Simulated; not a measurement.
# Structure of RhSb

RhSb, cubic, space group Pm3̄m (No. 221), a = 3.263 Å. The picture shows the structure after relaxing cell and atoms with PBEsol.

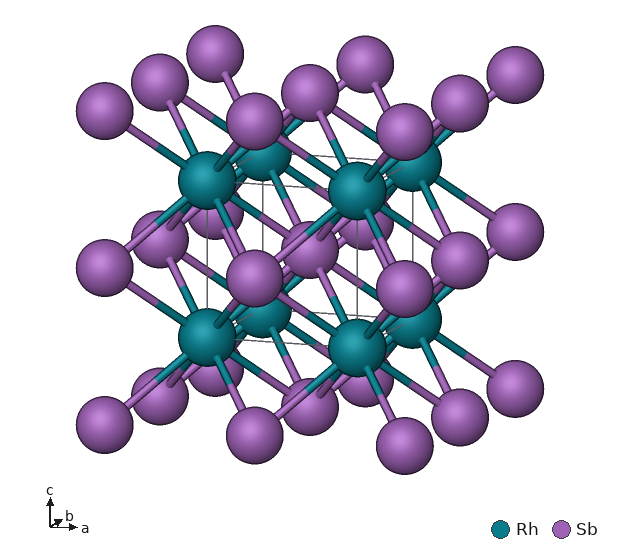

Thin lines mark the conventional cell. Atoms beyond the cell are drawn where they complete the neighbours of those inside.

Around each Rh lie eight Sb, at the corners of a regular cube, 2.83 Å away. The RhSb₈ cubes share faces, edges and corners with one another. Each Sb is bound to eight Rh. Taken together, the bonds run through the whole crystal in three dimensions.

With 1 formula unit in a cell of 34.8 Å³ the density is 10.74 g/cm³. This arrangement was built for the calculation; it isn't taken from a measured crystal.

Run time: 9.3 s on 2 threads of Arm Neoverse V1, shared host (cell relaxation, PBEsol, SbRh, 2 atoms, k-mesh 12×12×12, cutoff 420 eV).
